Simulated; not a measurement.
Atomic calculation for Pr

- system: the neutral praseodymium atom in the configuration [Kr] 4d10 4f3 5s2 5p4 6s2 6p2 (high spin).
- method: scalar-relativistic Kohn-Sham, AM05, spin-polarised, spherical densities, finite nucleus (the in-house radial solver)

**Input**
```
Z 59
configuration [Kr] 4d10 4f3 5s2 5p4 6s2 6p2 5d0 7s0
relativity scalar-relativistic
functional am05,am05
spin polarised
nucleus finite rms 4.8919 fm
c 137.035999084
```

Energies in input and log are in hartree, lengths in bohr (the nuclear radius in fm).

Hardware: 1 CPU thread, shared host.

**Output**
```
1s      1   1.0000       -1535.53808814
2s      1   1.0000        -247.41241349
2p      1   3.0000        -221.51007806
3s      1   1.0000         -53.67428798
3p      1   3.0000         -45.46887209
3d      1   5.0000         -33.92679552
4s      1   1.0000         -11.00178376
4p      1   3.0000          -8.32106615
4d      1   5.0000          -4.48724653
4f      1   3.0000          -0.46148146
5s      1   1.0000          -1.83690367
5p      1   3.0000          -1.15324274
6s      1   1.0000          -0.24985594
6p      1   2.0000          -0.12133977
5d      1   0.0000          -0.30721226
7s      1   0.0000          -0.01604768
1s      2   1.0000       -1535.53245025
2s      2   1.0000        -247.40856020
2p      2   3.0000        -221.50481451
3s      2   1.0000         -53.63956931
3p      2   3.0000         -45.43375001
3d      2   5.0000         -33.89844846
4s      2   1.0000         -10.91353354
4p      2   3.0000          -8.23135629
4d      2   5.0000          -4.39253597
4f      2   0.0000          -0.35276618
5s      2   1.0000          -1.70788328
5p      2   1.0000          -1.03503076
6s      2   1.0000          -0.20493878
6p      2   0.0000          -0.08238186
5d      2   0.0000          -0.22851089
7s      2   0.0000          -0.01069895
Etot -9228.811666197327
Ekin 9798.89695940344
Encl -22375.045348983844
Eh 3556.312178525977
Exc -208.97545514290178
err 8.116174053796142e-09
it 14
```

**Orbitals**

| orbital | occupation | energy (eV) | ⟨r⟩ (bohr) | outer maximum (bohr) |
| --- | --- | --- | --- | --- |
| 1s up | 1 | −41784.1 | 0.02411 | 0.0154 |
| 1s down | 1 | −41784.0 | 0.02411 | 0.0154 |
| 2s up | 1 | −6732.4 | 0.1031 | 0.0873 |
| 2s down | 1 | −6732.3 | 0.1031 | 0.0873 |
| 2p up | 3 | −6027.6 | 0.09058 | 0.0703 |
| 2p down | 3 | −6027.5 | 0.09058 | 0.0703 |
| 3s up | 1 | −1460.6 | 0.2727 | 0.249 |
| 3s down | 1 | −1459.6 | 0.2726 | 0.249 |
| 3p up | 3 | −1237.3 | 0.2707 | 0.244 |
| 3p down | 3 | −1236.3 | 0.2706 | 0.244 |
| 3d up | 5 | −923.195 | 0.2476 | 0.200 |
| 3d down | 5 | −922.424 | 0.2475 | 0.200 |
| 4s up | 1 | −299.374 | 0.6231 | 0.579 |
| 4s down | 1 | −296.972 | 0.6228 | 0.579 |
| 4p up | 3 | −226.428 | 0.6603 | 0.605 |
| 4p down | 3 | −223.987 | 0.6596 | 0.605 |
| 4d up | 5 | −122.104 | 0.7283 | 0.636 |
| 4d down | 5 | −119.527 | 0.7265 | 0.636 |
| 5s up | 1 | −49.985 | 1.468 | 1.34 |
| 5s down | 1 | −46.474 | 1.478 | 1.34 |
| 5p up | 3 | −31.381 | 1.677 | 1.50 |
| 5p down | 1 | −28.165 | 1.704 | 1.51 |
| 4f up | 3 | −12.558 | 1.055 | 0.691 |
| 4f down | 0 | −9.599 | 1.061 | 0.688 |
| 5d up | 0 | −8.360 | 2.412 | 1.96 |
| 6s up | 1 | −6.799 | 3.716 | 3.33 |
| 5d down | 0 | −6.218 | 2.549 | 2.03 |
| 6s down | 1 | −5.577 | 3.800 | 3.38 |
| 6p up | 2 | −3.302 | 4.621 | 4.07 |
| 6p down | 0 | −2.242 | 4.939 | 4.16 |

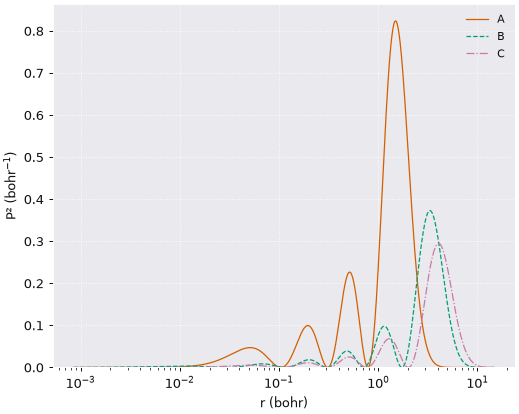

Fig. 1: The radial probability densities P² of 6s up, 6p up and 5p up. A is 5p up; B is 6s up; C is 6p up. 5p up: outer maximum at 1.50 bohr, ⟨r⟩ = 1.68 bohr, 3 nodes, eigenvalue −31.4 eV; 6s up: outer maximum at 3.33 bohr, ⟨r⟩ = 3.72 bohr, 5 nodes, eigenvalue −6.80 eV; 6p up: outer maximum at 4.07 bohr, ⟨r⟩ = 4.62 bohr, 4 nodes, eigenvalue −3.30 eV.

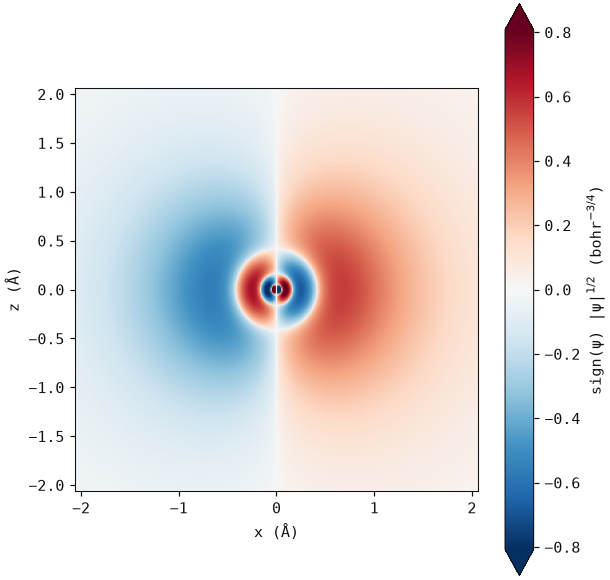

Fig. 2: One occupied orbital of down spin is shown. In the xz plane through the nucleus, the colour gives the signed square root of ψ. (1 bohr = 0.529 Å.) The radial function comes from the spherical calculation and is multiplied by a real spherical harmonic; the overall sign is chosen so that the largest lobe of P(r) is positive; at the scalar-relativistic level it is the large component. It is 5p(x) of down spin. It has the nodal plane yz and 3 radial nodes, at r = 0.105, 0.310 and 0.788 bohr. The outermost maximum of P² lies at 1.51 bohr, ⟨r⟩ = 1.70 bohr, 90 % of the charge lies within 2.48 bohr, and the eigenvalue is −28.2 eV, with 1 electron in the shell for this spin.

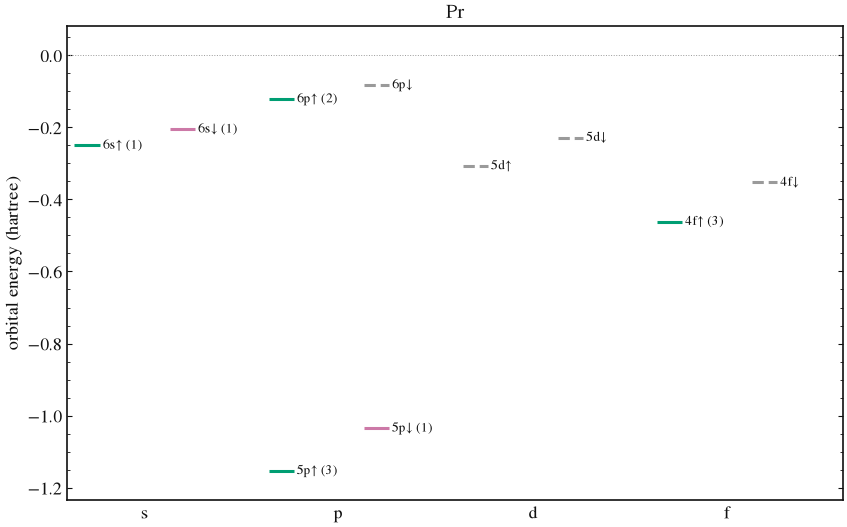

Fig. 3: The outer levels are drawn by angular momentum (occupations in brackets, up spins at the left of each column and down spins at the right, empty levels dashed). The highest occupied level is 6p up at −0.121 hartree. From the top down the occupied levels run 6p up (−0.121 hartree), 6s down (−0.205 hartree), 6s up (−0.250 hartree), 4f up (−0.461 hartree), 5p down (−1.04 hartree), 5p up (−1.15 hartree). The lowest empty level drawn is 4f down at −0.353 hartree. The largest exchange splitting (down less up) among the shells drawn in both spins is that of 5p, 0.118 hartree. The order isn't aufbau: the empty 4f down, 5d up and 5d down levels lie under the highest occupied one.

**Summary**

| quantity | value |
| --- | --- |
| outcome | converged |
| total energy | −9228.8117 hartree |
| kinetic energy | 9798.8970 hartree |
| electron–nucleus energy | −22375.0453 hartree |
| Hartree energy | 3556.3122 hartree |
| exchange–correlation energy | −208.975455 hartree |
| radius at density 0.001 e/bohr³ | 5.86 bohr |
| SCF iterations | 14 |

Run time: the run behind this took 0.27 s of wall time on one thread (processor not recorded).
